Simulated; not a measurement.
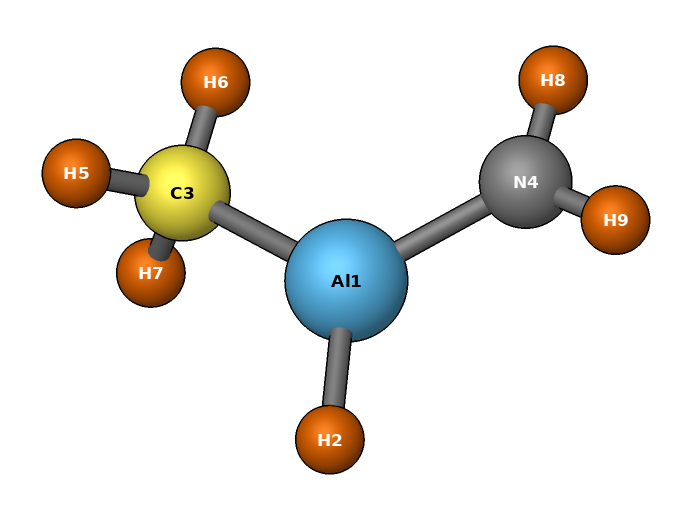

The questions are on Mulliken charges. The computed structure is the end point of a PBE0-D4/def2-TZVP optimisation. Method: RKS PBE0-D4/def2-TZVP.

> Which atom carries the highest charge (most positive or least negative)?

Al1 (0.51 e).

> And the lowest?

N4 (−0.66 e).

Give the Mulliken charges atom by atom.

| atom | value (e) |
| --- | --- |
| Al1 | 0.51 |
| H2 | −0.12 |
| C3 | −0.62 |
| N4 | −0.66 |
| H5 | 0.14 |
| H6 | 0.14 |
| H7 | 0.14 |
| H8 | 0.23 |
| H9 | 0.23 |

Mulliken values depend strongly on the basis set and can even reverse the polarity of a bond.

Timing: the PBE0-D4/def2-TZVP relaxation behind this (9 atoms in its input) took 40 s of wall time on 4 threads of Arm Neoverse N1. The host was shared, so the time is rough. The program was a development build.
